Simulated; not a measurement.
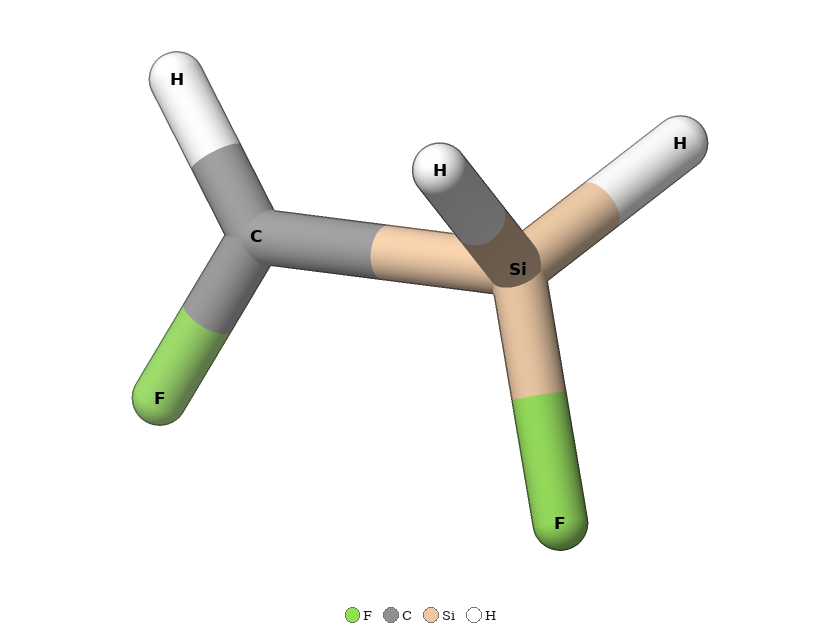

State: charge +1, singlet. Computed geometry: PBE0-D4/def2-TZVP optimisation. No frequency run is at hand to confirm it as a minimum. Properties computed with RKS r2SCAN-D4/def2-TZVPP.

**Give the dispersion correction at this level.**

−2.0 kJ/mol.

The r2SCAN-D4/def2-TZVPP run behind this (7 atoms in its input) needed 3.3 s on 2 threads of Arm Neoverse V1. The host was shared with other jobs. The program was a development build.
